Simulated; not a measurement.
# Vibrational modes of CdO

CdO in the hexagonal space group P6₃/mmc, with a = 3.800 Å and c = 4.673 Å. The arrows show how the atoms move in three of the vibrations at the zone centre; half a period later all arrows turn round. Modes computed with LDA by linear response (a plane-wave cutoff of 420 eV and 12 × 12 × 12 k-points), at the computed lattice constants.

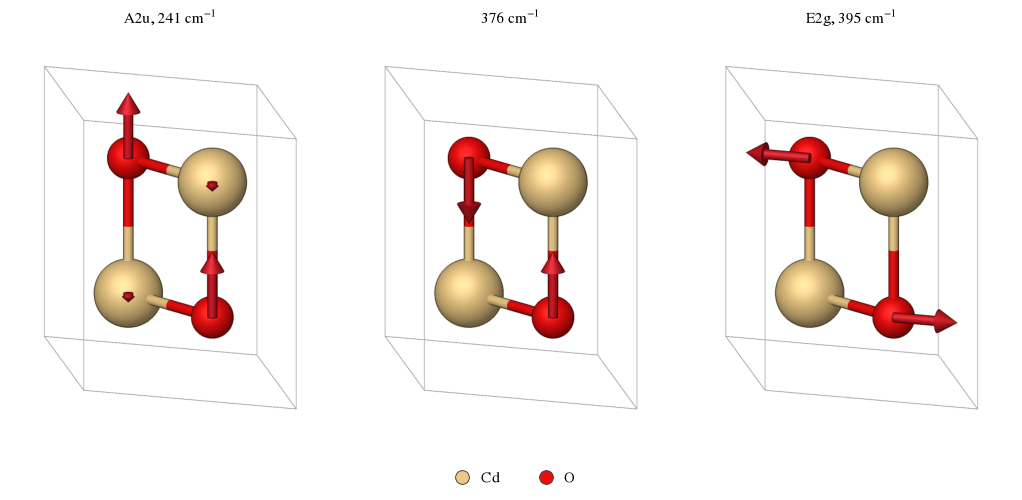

The A2u mode at 241 cm⁻¹: O has 88 % of the kinetic energy. The mode at 376 cm⁻¹: O has 96 % of the kinetic energy. The E2g mode at 395 cm⁻¹ is twofold, so the motion can also point elsewhere; in it O has 91 % of the kinetic energy.

The structure was drawn up for calculations; no measured crystal of this kind stands behind it.

Run time: 2.1 min on 4 threads of Arm Neoverse V1, shared host (DFPT phonons, LDA, CdO, 4 atoms, k-mesh 12×12×12, cutoff 420 eV).
